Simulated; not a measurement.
Molecular dynamics, with input and output: WCl3F3 (part 1 of 2)

System: WCl3F3.
Method: RKS PBE-D4/def2-SVP.

It belongs to a series of runs on one base structure; here: dynamics from the start. Figures and captions count atoms from 1; the log counts them from 0 in places.

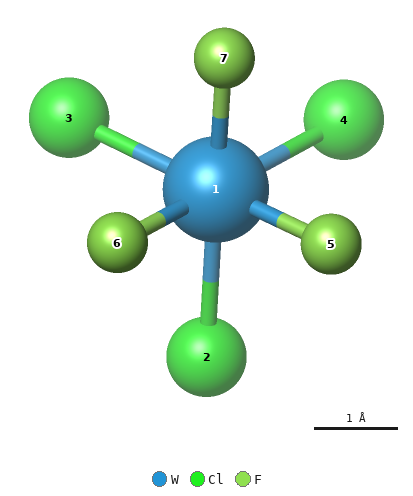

*The starting structure (ball-and-stick view, seen on its broad side; atoms are numbered from 1 in the order of the input). Sticks mark near contacts.*

### Input file
```yaml
crystal:
  periodic: [false, false, false]
  atoms:
    - { symbol: W, position_ang: [0.046516, 0.046516, 0.046559] }
    - { symbol: Cl, position_ang: [-0.011, -0.011, 2.342181] }
    - { symbol: Cl, position_ang: [2.342163, -0.01105, -0.011045] }
    - { symbol: Cl, position_ang: [-0.01105, 2.342163, -0.011045] }
    - { symbol: F, position_ang: [-1.829407, 0.001361, 0.00136] }
    - { symbol: F, position_ang: [0.001361, -1.829407, 0.00136] }
    - { symbol: F, position_ang: [0.001417, 0.001417, -1.82937] }
basis:
  gaussian: { orbitals: def2-SVP }
hamiltonian:
  xc: pbe
  dispersion: d4
md:
  timestep: 1.0
  n_steps: 100
  ensemble: nve
  temperature: 500.0
  initial_velocities: maxwell_boltzmann
  seed: 335224
```

Run on 2 threads of Arm Neoverse V2, 24 GiB of memory available, shared host.

Launched with:
```bash
dft run input.yaml --threads 2 --pin off --max-ram 3072MiB --backend cpu --events-out ev --progress --plain --runs-dir out
```

### Log
```
Engine: dft, aarch64-unknown-linux-gnu
Functional definition: PBE
  parameter kappa = 0.804
  parameter beta = 0.06672455060314922
  exchange = pbe_x(kappa = kappa, mu = beta*pi^2/3)
  correlation = pbe_c(beta = beta)
1336 factors; their error is unknown
mean field evaluation 1: about -47503.0455 eV, gradient 6.9e1 eV
mean field evaluation 2: about -47226.3719 eV, gradient 3.5e2 eV
mean field evaluation 4: about -47507.0651 eV, gradient 4.4e1 eV
mean field evaluation 8: about -47512.0654 eV, gradient 6.6e-1 eV
mean field evaluation 16: about -47511.9798 eV, gradient 1.7e-3 eV
mean field -47511.97984816 eV, -1746.0330546432 hartree, gradient 3.3e-5 eV, S^2 0.000000; 0 other end points of the search recorded, 0 dependent functions left out
the calculation of the forces begins
reference -47511.97991882 eV, -1746.0330572401 hartree; 46, 46 occupied and 82, 82 virtual orbitals, 1336 factors
md step     0: t =     0.00 fs  T =   500.0 K  F+E_penalty+E_count = -47512.28579049 eV  E_kin = 0.323150 eV  conserved = -47511.96264049 eV  (33 SCF iters)
these checks for a lower state are left out or cut short: starts, cluster_reference, orbital_swaps, neighbouring_geometries, increment
1336 factors; their error is unknown
mean field -47511.97802783 eV, -1746.0329877473 hartree, gradient 1.5e-5 eV, S^2 0.000000; 0 other end points of the search recorded, 0 dependent functions left out
the calculation of the forces begins
reference -47511.97809847 eV, -1746.0329903435 hartree; 46, 46 occupied and 82, 82 virtual orbitals, 1336 factors
md step     1: t =     1.00 fs  T =   497.8 K  F+E_penalty+E_count = -47512.28436089 eV  E_kin = 0.321719 eV  conserved = -47511.96264147 eV  (33 SCF iters, 5 dispersion substeps)
[... from here on the SCF iterations and repeated set-up lines of each step are left out, up to the last step ...]
md step     2: t =     2.00 fs  T =   491.3 K  F+E_penalty+E_count = -47512.28018669 eV  E_kin = 0.317551 eV  conserved = -47511.96263615 eV  (33 SCF iters, 5 dispersion substeps)
md step     3: t =     3.00 fs  T =   480.8 K  F+E_penalty+E_count = -47512.27337060 eV  E_kin = 0.310746 eV  conserved = -47511.96262426 eV  (34 SCF iters, 5 dispersion substeps)
md step     4: t =     4.00 fs  T =   466.5 K  F+E_penalty+E_count = -47512.26411798 eV  E_kin = 0.301512 eV  conserved = -47511.96260617 eV  (34 SCF iters, 5 dispersion substeps)
md step     5: t =     5.00 fs  T =   448.9 K  F+E_penalty+E_count = -47512.25273111 eV  E_kin = 0.290148 eV  conserved = -47511.96258287 eV  (34 SCF iters, 5 dispersion substeps)
md step     6: t =     6.00 fs  T =   428.7 K  F+E_penalty+E_count = -47512.23959615 eV  E_kin = 0.277041 eV  conserved = -47511.96255507 eV  (34 SCF iters, 5 dispersion substeps)
md step     7: t =     7.00 fs  T =   406.4 K  F+E_penalty+E_count = -47512.22516604 eV  E_kin = 0.262642 eV  conserved = -47511.96252453 eV  (34 SCF iters, 5 dispersion substeps)
md step     8: t =     8.00 fs  T =   382.9 K  F+E_penalty+E_count = -47512.20993588 eV  E_kin = 0.247443 eV  conserved = -47511.96249285 eV  (34 SCF iters, 5 dispersion substeps)
md step     9: t =     9.00 fs  T =   358.9 K  F+E_penalty+E_count = -47512.19441635 eV  E_kin = 0.231954 eV  conserved = -47511.96246186 eV  (34 SCF iters, 5 dispersion substeps)
md step    10: t =    10.00 fs  T =   335.2 K  F+E_penalty+E_count = -47512.17910530 eV  E_kin = 0.216672 eV  conserved = -47511.96243338 eV  (34 SCF iters, 5 dispersion substeps)
md step    11: t =    11.00 fs  T =   312.6 K  F+E_penalty+E_count = -47512.16446040 eV  E_kin = 0.202052 eV  conserved = -47511.96240883 eV  (34 SCF iters, 5 dispersion substeps)
md step    12: t =    12.00 fs  T =   291.6 K  F+E_penalty+E_count = -47512.15087578 eV  E_kin = 0.188487 eV  conserved = -47511.96238920 eV  (34 SCF iters, 5 dispersion substeps)
md step    13: t =    13.00 fs  T =   272.8 K  F+E_penalty+E_count = -47512.13866495 eV  E_kin = 0.176290 eV  conserved = -47511.96237542 eV  (34 SCF iters, 5 dispersion substeps)
md step    14: t =    14.00 fs  T =   256.4 K  F+E_penalty+E_count = -47512.12804972 eV  E_kin = 0.165682 eV  conserved = -47511.96236757 eV  (34 SCF iters, 5 dispersion substeps)
md step    15: t =    15.00 fs  T =   242.6 K  F+E_penalty+E_count = -47512.11915802 eV  E_kin = 0.156793 eV  conserved = -47511.96236527 eV  (34 SCF iters, 5 dispersion substeps)
md step    16: t =    16.00 fs  T =   231.6 K  F+E_penalty+E_count = -47512.11202889 eV  E_kin = 0.149661 eV  conserved = -47511.96236783 eV  (34 SCF iters, 5 dispersion substeps)
md step    17: t =    17.00 fs  T =   223.2 K  F+E_penalty+E_count = -47512.10662333 eV  E_kin = 0.144249 eV  conserved = -47511.96237426 eV  (34 SCF iters, 5 dispersion substeps)
md step    18: t =    18.00 fs  T =   217.3 K  F+E_penalty+E_count = -47512.10283988 eV  E_kin = 0.140456 eV  conserved = -47511.96238371 eV  (34 SCF iters, 5 dispersion substeps)
md step    19: t =    19.00 fs  T =   213.7 K  F+E_penalty+E_count = -47512.10053112 eV  E_kin = 0.138136 eV  conserved = -47511.96239466 eV  (34 SCF iters, 5 dispersion substeps)
md step    20: t =    20.00 fs  T =   212.2 K  F+E_penalty+E_count = -47512.09952234 eV  E_kin = 0.137116 eV  conserved = -47511.96240616 eV  (33 SCF iters, 5 dispersion substeps)
md step    21: t =    21.00 fs  T =   212.3 K  F+E_penalty+E_count = -47512.09962702 eV  E_kin = 0.137210 eV  conserved = -47511.96241736 eV  (34 SCF iters, 5 dispersion substeps)
md step    22: t =    22.00 fs  T =   213.9 K  F+E_penalty+E_count = -47512.10066045 eV  E_kin = 0.138233 eV  conserved = -47511.96242790 eV  (33 SCF iters, 5 dispersion substeps)
md step    23: t =    23.00 fs  T =   216.6 K  F+E_penalty+E_count = -47512.10244867 eV  E_kin = 0.140012 eV  conserved = -47511.96243703 eV  (34 SCF iters, 5 dispersion substeps)
md step    24: t =    24.00 fs  T =   220.3 K  F+E_penalty+E_count = -47512.10483636 eV  E_kin = 0.142391 eV  conserved = -47511.96244515 eV  (34 SCF iters, 5 dispersion substeps)
md step    25: t =    25.00 fs  T =   224.7 K  F+E_penalty+E_count = -47512.10768817 eV  E_kin = 0.145236 eV  conserved = -47511.96245187 eV  (34 SCF iters, 5 dispersion substeps)
md step    26: t =    26.00 fs  T =   229.7 K  F+E_penalty+E_count = -47512.11089037 eV  E_kin = 0.148433 eV  conserved = -47511.96245718 eV  (34 SCF iters, 5 dispersion substeps)
md step    27: t =    27.00 fs  T =   235.0 K  F+E_penalty+E_count = -47512.11434960 eV  E_kin = 0.151888 eV  conserved = -47511.96246149 eV  (34 SCF iters, 5 dispersion substeps)
md step    28: t =    28.00 fs  T =   240.6 K  F+E_penalty+E_count = -47512.11798945 eV  E_kin = 0.155525 eV  conserved = -47511.96246493 eV  (34 SCF iters, 5 dispersion substeps)
md step    29: t =    29.00 fs  T =   246.4 K  F+E_penalty+E_count = -47512.12174762 eV  E_kin = 0.159280 eV  conserved = -47511.96246768 eV  (34 SCF iters, 5 dispersion substeps)
md step    30: t =    30.00 fs  T =   252.4 K  F+E_penalty+E_count = -47512.12557231 eV  E_kin = 0.163102 eV  conserved = -47511.96246993 eV  (34 SCF iters, 5 dispersion substeps)
md step    31: t =    31.00 fs  T =   258.3 K  F+E_penalty+E_count = -47512.12941876 eV  E_kin = 0.166947 eV  conserved = -47511.96247197 eV  (34 SCF iters, 5 dispersion substeps)
md step    32: t =    32.00 fs  T =   264.2 K  F+E_penalty+E_count = -47512.13324554 eV  E_kin = 0.170772 eV  conserved = -47511.96247392 eV  (34 SCF iters, 5 dispersion substeps)
md step    33: t =    33.00 fs  T =   270.1 K  F+E_penalty+E_count = -47512.13701156 eV  E_kin = 0.174536 eV  conserved = -47511.96247592 eV  (34 SCF iters, 5 dispersion substeps)
md step    34: t =    34.00 fs  T =   275.7 K  F+E_penalty+E_count = -47512.14067326 eV  E_kin = 0.178195 eV  conserved = -47511.96247823 eV  (34 SCF iters, 5 dispersion substeps)
md step    35: t =    35.00 fs  T =   281.1 K  F+E_penalty+E_count = -47512.14418171 eV  E_kin = 0.181701 eV  conserved = -47511.96248101 eV  (34 SCF iters, 5 dispersion substeps)
md step    36: t =    36.00 fs  T =   286.2 K  F+E_penalty+E_count = -47512.14748056 eV  E_kin = 0.184996 eV  conserved = -47511.96248432 eV  (34 SCF iters, 5 dispersion substeps)
md step    37: t =    37.00 fs  T =   290.9 K  F+E_penalty+E_count = -47512.15050420 eV  E_kin = 0.188016 eV  conserved = -47511.96248815 eV  (34 SCF iters, 5 dispersion substeps)
md step    38: t =    38.00 fs  T =   295.0 K  F+E_penalty+E_count = -47512.15317699 eV  E_kin = 0.190684 eV  conserved = -47511.96249273 eV  (34 SCF iters, 5 dispersion substeps)
md step    39: t =    39.00 fs  T =   298.5 K  F+E_penalty+E_count = -47512.15541224 eV  E_kin = 0.192914 eV  conserved = -47511.96249795 eV  (34 SCF iters, 5 dispersion substeps)
md step    40: t =    40.00 fs  T =   301.1 K  F+E_penalty+E_count = -47512.15711298 eV  E_kin = 0.194609 eV  conserved = -47511.96250377 eV  (34 SCF iters, 5 dispersion substeps)
md step    41: t =    41.00 fs  T =   302.7 K  F+E_penalty+E_count = -47512.15817323 eV  E_kin = 0.195663 eV  conserved = -47511.96251006 eV  (34 SCF iters, 5 dispersion substeps)
md step    42: t =    42.00 fs  T =   303.2 K  F+E_penalty+E_count = -47512.15848042 eV  E_kin = 0.195964 eV  conserved = -47511.96251662 eV  (34 SCF iters, 5 dispersion substeps)
md step    43: t =    43.00 fs  T =   302.3 K  F+E_penalty+E_count = -47512.15791894 eV  E_kin = 0.195396 eV  conserved = -47511.96252316 eV  (34 SCF iters, 5 dispersion substeps)
md step    44: t =    44.00 fs  T =   299.9 K  F+E_penalty+E_count = -47512.15637494 eV  E_kin = 0.193846 eV  conserved = -47511.96252920 eV  (34 SCF iters, 5 dispersion substeps)
md step    45: t =    45.00 fs  T =   295.9 K  F+E_penalty+E_count = -47512.15374278 eV  E_kin = 0.191208 eV  conserved = -47511.96253453 eV  (34 SCF iters, 5 dispersion substeps)
md step    46: t =    46.00 fs  T =   289.9 K  F+E_penalty+E_count = -47512.14993170 eV  E_kin = 0.187393 eV  conserved = -47511.96253856 eV  (34 SCF iters, 5 dispersion substeps)
md step    47: t =    47.00 fs  T =   282.1 K  F+E_penalty+E_count = -47512.14487419 eV  E_kin = 0.182334 eV  conserved = -47511.96254062 eV  (34 SCF iters, 5 dispersion substeps)
md step    48: t =    48.00 fs  T =   272.3 K  F+E_penalty+E_count = -47512.13853523 eV  E_kin = 0.175995 eV  conserved = -47511.96254033 eV  (34 SCF iters, 5 dispersion substeps)
md step    49: t =    49.00 fs  T =   260.5 K  F+E_penalty+E_count = -47512.13092069 eV  E_kin = 0.168383 eV  conserved = -47511.96253731 eV  (34 SCF iters, 5 dispersion substeps)
md step    50: t =    50.00 fs  T =   246.9 K  F+E_penalty+E_count = -47512.12208513 eV  E_kin = 0.159554 eV  conserved = -47511.96253085 eV  (34 SCF iters, 5 dispersion substeps)
md step    51: t =    51.00 fs  T =   231.5 K  F+E_penalty+E_count = -47512.11213877 eV  E_kin = 0.149618 eV  conserved = -47511.96252057 eV  (34 SCF iters, 5 dispersion substeps)
md step    52: t =    52.00 fs  T =   214.7 K  F+E_penalty+E_count = -47512.10125140 eV  E_kin = 0.138745 eV  conserved = -47511.96250660 eV  (34 SCF iters, 5 dispersion substeps)
md step    53: t =    53.00 fs  T =   196.8 K  F+E_penalty+E_count = -47512.08965274 eV  E_kin = 0.127163 eV  conserved = -47511.96248977 eV  (34 SCF iters, 5 dispersion substeps)
md step    54: t =    54.00 fs  T =   178.2 K  F+E_penalty+E_count = -47512.07762596 eV  E_kin = 0.115157 eV  conserved = -47511.96246939 eV  (34 SCF iters, 5 dispersion substeps)
md step    55: t =    55.00 fs  T =   159.5 K  F+E_penalty+E_count = -47512.06550225 eV  E_kin = 0.103055 eV  conserved = -47511.96244694 eV  (33 SCF iters, 5 dispersion substeps)
md step    56: t =    56.00 fs  T =   141.1 K  F+E_penalty+E_count = -47512.05364418 eV  E_kin = 0.091221 eV  conserved = -47511.96242346 eV  (33 SCF iters, 5 dispersion substeps)
md step    57: t =    57.00 fs  T =   123.8 K  F+E_penalty+E_count = -47512.04242853 eV  E_kin = 0.080028 eV  conserved = -47511.96240066 eV  (33 SCF iters, 5 dispersion substeps)
md step    58: t =    58.00 fs  T =   108.1 K  F+E_penalty+E_count = -47512.03222375 eV  E_kin = 0.069844 eV  conserved = -47511.96237975 eV  (33 SCF iters, 5 dispersion substeps)
md step    59: t =    59.00 fs  T =    94.4 K  F+E_penalty+E_count = -47512.02336760 eV  E_kin = 0.061006 eV  conserved = -47511.96236192 eV  (33 SCF iters, 5 dispersion substeps)
md step    60: t =    60.00 fs  T =    83.2 K  F+E_penalty+E_count = -47512.01614541 eV  E_kin = 0.053797 eV  conserved = -47511.96234860 eV  (33 SCF iters, 5 dispersion substeps)
md step    61: t =    61.00 fs  T =    74.9 K  F+E_penalty+E_count = -47512.01077027 eV  E_kin = 0.048430 eV  conserved = -47511.96234066 eV  (34 SCF iters, 5 dispersion substeps)
md step    62: t =    62.00 fs  T =    69.7 K  F+E_penalty+E_count = -47512.00736935 eV  E_kin = 0.045031 eV  conserved = -47511.96233859 eV  (33 SCF iters, 5 dispersion substeps)
md step    63: t =    63.00 fs  T =    67.5 K  F+E_penalty+E_count = -47512.00597669 eV  E_kin = 0.043634 eV  conserved = -47511.96234224 eV  (33 SCF iters, 5 dispersion substeps)
md step    64: t =    64.00 fs  T =    68.4 K  F+E_penalty+E_count = -47512.00653410 eV  E_kin = 0.044183 eV  conserved = -47511.96235106 eV  (33 SCF iters, 5 dispersion substeps)
md step    65: t =    65.00 fs  T =    72.0 K  F+E_penalty+E_count = -47512.00889954 eV  E_kin = 0.046535 eV  conserved = -47511.96236434 eV  (33 SCF iters, 5 dispersion substeps)
md step    66: t =    66.00 fs  T =    78.1 K  F+E_penalty+E_count = -47512.01286134 eV  E_kin = 0.050481 eV  conserved = -47511.96238067 eV  (33 SCF iters, 5 dispersion substeps)
md step    67: t =    67.00 fs  T =    86.3 K  F+E_penalty+E_count = -47512.01815856 eV  E_kin = 0.055760 eV  conserved = -47511.96239878 eV  (33 SCF iters, 5 dispersion substeps)
md step    68: t =    68.00 fs  T =    96.1 K  F+E_penalty+E_count = -47512.02450247 eV  E_kin = 0.062085 eV  conserved = -47511.96241710 eV  (33 SCF iters, 5 dispersion substeps)
md step    69: t =    69.00 fs  T =   107.0 K  F+E_penalty+E_count = -47512.03159925 eV  E_kin = 0.069165 eV  conserved = -47511.96243429 eV  (34 SCF iters, 5 dispersion substeps)
md step    70: t =    70.00 fs  T =   118.7 K  F+E_penalty+E_count = -47512.03917009 eV  E_kin = 0.076721 eV  conserved = -47511.96244945 eV  (34 SCF iters, 5 dispersion substeps)
md step    71: t =    71.00 fs  T =   130.8 K  F+E_penalty+E_count = -47512.04696726 eV  E_kin = 0.084506 eV  conserved = -47511.96246174 eV  (34 SCF iters, 5 dispersion substeps)
md step    72: t =    72.00 fs  T =   142.8 K  F+E_penalty+E_count = -47512.05478613 eV  E_kin = 0.092315 eV  conserved = -47511.96247105 eV  (34 SCF iters, 5 dispersion substeps)
md step    73: t =    73.00 fs  T =   154.7 K  F+E_penalty+E_count = -47512.06247071 eV  E_kin = 0.099993 eV  conserved = -47511.96247727 eV  (34 SCF iters, 5 dispersion substeps)
md step    74: t =    74.00 fs  T =   166.2 K  F+E_penalty+E_count = -47512.06991496 eV  E_kin = 0.107434 eV  conserved = -47511.96248051 eV  (34 SCF iters, 5 dispersion substeps)
md step    75: t =    75.00 fs  T =   177.3 K  F+E_penalty+E_count = -47512.07705964 eV  E_kin = 0.114578 eV  conserved = -47511.96248126 eV  (34 SCF iters, 5 dispersion substeps)
md step    76: t =    76.00 fs  T =   187.8 K  F+E_penalty+E_count = -47512.08388495 eV  E_kin = 0.121405 eV  conserved = -47511.96247979 eV  (34 SCF iters, 5 dispersion substeps)
md step    77: t =    77.00 fs  T =   197.9 K  F+E_penalty+E_count = -47512.09040278 eV  E_kin = 0.127925 eV  conserved = -47511.96247761 eV  (34 SCF iters, 5 dispersion substeps)
md step    78: t =    78.00 fs  T =   207.6 K  F+E_penalty+E_count = -47512.09664399 eV  E_kin = 0.134169 eV  conserved = -47511.96247498 eV  (34 SCF iters, 5 dispersion substeps)
md step    79: t =    79.00 fs  T =   216.9 K  F+E_penalty+E_count = -47512.10264932 eV  E_kin = 0.140177 eV  conserved = -47511.96247249 eV  (34 SCF iters, 5 dispersion substeps)
md step    80: t =    80.00 fs  T =   225.9 K  F+E_penalty+E_count = -47512.10845883 eV  E_kin = 0.145988 eV  conserved = -47511.96247041 eV  (34 SCF iters, 5 dispersion substeps)
md step    81: t =    81.00 fs  T =   234.6 K  F+E_penalty+E_count = -47512.11410440 eV  E_kin = 0.151635 eV  conserved = -47511.96246974 eV  (34 SCF iters, 5 dispersion substeps)
md step    82: t =    82.00 fs  T =   243.1 K  F+E_penalty+E_count = -47512.11960107 eV  E_kin = 0.157131 eV  conserved = -47511.96247051 eV  (34 SCF iters, 5 dispersion substeps)
md step    83: t =    83.00 fs  T =   251.4 K  F+E_penalty+E_count = -47512.12494316 eV  E_kin = 0.162470 eV  conserved = -47511.96247285 eV  (34 SCF iters, 5 dispersion substeps)
md step    84: t =    84.00 fs  T =   259.4 K  F+E_penalty+E_count = -47512.13010106 eV  E_kin = 0.167624 eV  conserved = -47511.96247675 eV  (34 SCF iters, 5 dispersion substeps)
md step    85: t =    85.00 fs  T =   267.0 K  F+E_penalty+E_count = -47512.13502043 eV  E_kin = 0.172538 eV  conserved = -47511.96248230 eV  (34 SCF iters, 5 dispersion substeps)
md step    86: t =    86.00 fs  T =   274.1 K  F+E_penalty+E_count = -47512.13962258 eV  E_kin = 0.177133 eV  conserved = -47511.96248921 eV  (34 SCF iters, 5 dispersion substeps)
md step    87: t =    87.00 fs  T =   280.5 K  F+E_penalty+E_count = -47512.14380743 eV  E_kin = 0.181310 eV  conserved = -47511.96249732 eV  (34 SCF iters, 5 dispersion substeps)
md step    88: t =    88.00 fs  T =   286.2 K  F+E_penalty+E_count = -47512.14745704 eV  E_kin = 0.184951 eV  conserved = -47511.96250624 eV  (34 SCF iters, 5 dispersion substeps)
md step    89: t =    89.00 fs  T =   290.8 K  F+E_penalty+E_count = -47512.15044102 eV  E_kin = 0.187925 eV  conserved = -47511.96251560 eV  (34 SCF iters, 5 dispersion substeps)
md step    90: t =    90.00 fs  T =   294.1 K  F+E_penalty+E_count = -47512.15262240 eV  E_kin = 0.190098 eV  conserved = -47511.96252480 eV  (34 SCF iters, 5 dispersion substeps)
md step    91: t =    91.00 fs  T =   296.0 K  F+E_penalty+E_count = -47512.15386518 eV  E_kin = 0.191332 eV  conserved = -47511.96253360 eV  (33 SCF iters, 5 dispersion substeps)
md step    92: t =    92.00 fs  T =   296.3 K  F+E_penalty+E_count = -47512.15404094 eV  E_kin = 0.191500 eV  conserved = -47511.96254122 eV  (34 SCF iters, 5 dispersion substeps)
md step    93: t =    93.00 fs  T =   294.7 K  F+E_penalty+E_count = -47512.15303806 eV  E_kin = 0.190490 eV  conserved = -47511.96254768 eV  (34 SCF iters, 5 dispersion substeps)
md step    94: t =    94.00 fs  T =   291.2 K  F+E_penalty+E_count = -47512.15076801 eV  E_kin = 0.188216 eV  conserved = -47511.96255217 eV  (34 SCF iters, 5 dispersion substeps)
md step    95: t =    95.00 fs  T =   285.7 K  F+E_penalty+E_count = -47512.14717414 eV  E_kin = 0.184620 eV  conserved = -47511.96255399 eV  (34 SCF iters, 5 dispersion substeps)
md step    96: t =    96.00 fs  T =   278.0 K  F+E_penalty+E_count = -47512.14223934 eV  E_kin = 0.179686 eV  conserved = -47511.96255301 eV  (34 SCF iters, 5 dispersion substeps)
md step    97: t =    97.00 fs  T =   268.4 K  F+E_penalty+E_count = -47512.13599187 eV  E_kin = 0.173443 eV  conserved = -47511.96254898 eV  (34 SCF iters, 5 dispersion substeps)
md step    98: t =    98.00 fs  T =   256.8 K  F+E_penalty+E_count = -47512.12851033 eV  E_kin = 0.165969 eV  conserved = -47511.96254128 eV  (34 SCF iters, 5 dispersion substeps)
md step    99: t =    99.00 fs  T =   243.5 K  F+E_penalty+E_count = -47512.11992844 eV  E_kin = 0.157398 eV  conserved = -47511.96253002 eV  (32 SCF iters, 5 dispersion substeps)
these checks for a lower state are left out or cut short: starts, cluster_reference, orbital_swaps, neighbouring_geometries, increment
1336 factors; their error is unknown
mean field -47511.80170952 eV, -1746.0265081690 hartree, gradient 2.5e-5 eV, S^2 0.000000; 0 other end points of the search recorded, 0 dependent functions left out
the calculation of the forces begins
reference -47511.80178002 eV, -1746.0265107597 hartree; 46, 46 occupied and 82, 82 virtual orbitals, 1336 factors
1336 factors; their error is unknown
mean field evaluation 832: about -47511.8017 eV, gradient 8.8e-4 eV
mean field -47511.80170952 eV, -1746.0265081690 hartree, gradient 2.5e-5 eV, S^2 0.000000; 1 other end points of the search recorded, 0 dependent functions left out
the calculation of the forces begins
reference -47511.80178002 eV, -1746.0265107597 hartree; 46, 46 occupied and 82, 82 virtual orbitals, 1336 factors
md step   100: t =   100.00 fs  T =   228.9 K  F+E_penalty+E_count = -47512.11043553 eV  E_kin = 0.147920 eV  conserved = -47511.96251508 eV  (33 SCF iters, 5 dispersion substeps)
```
